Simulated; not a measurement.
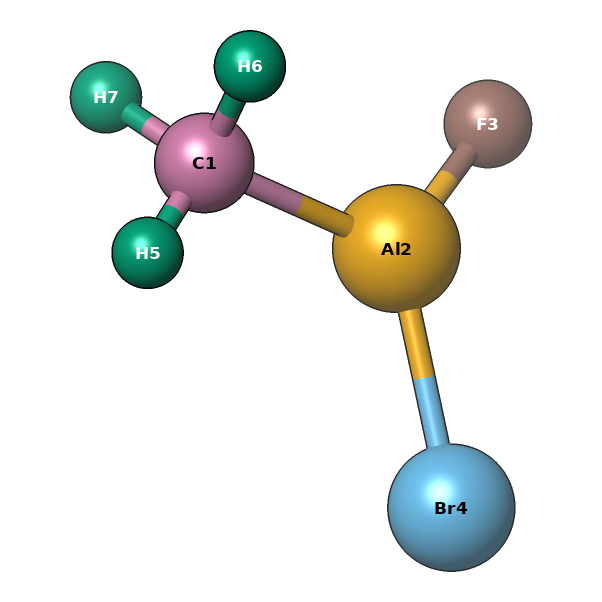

Figure made from data computed with an electronic-structure code.

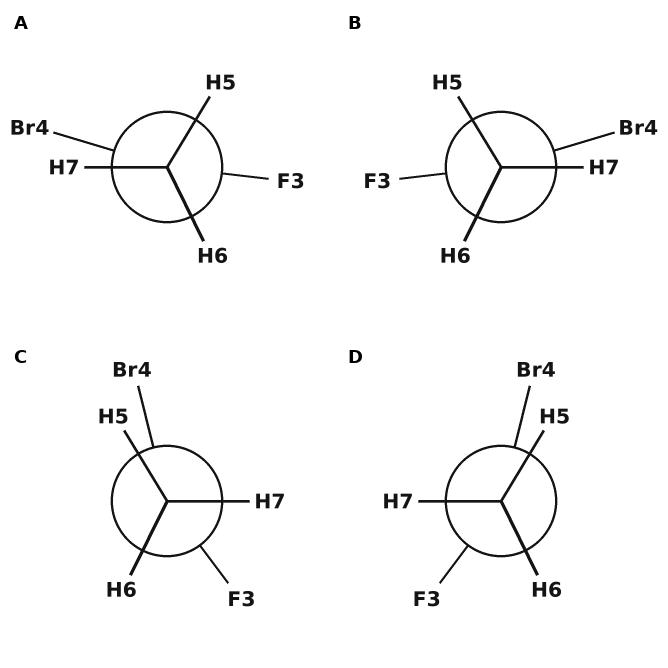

Depth is shown by fading: the farther an atom, the more it takes the colour of the background. Bonds that would overlap in a projection are set slightly apart. Geometry: atoms displaced at random (about 0.05 Å) from a stationary point of GFN2-xTB.

### Which Newman projection shows the view along C1–Al2, with C1 in front?

C. The torsion angle H5–C1–Al2–Br4 is 0°, synperiplanar (eclipsed).

The CCSD(T)/def2-TZVPP run behind this (7 atoms in its input) took 39 s (wall time) on 8 threads (processor not recorded). The program was a development build.
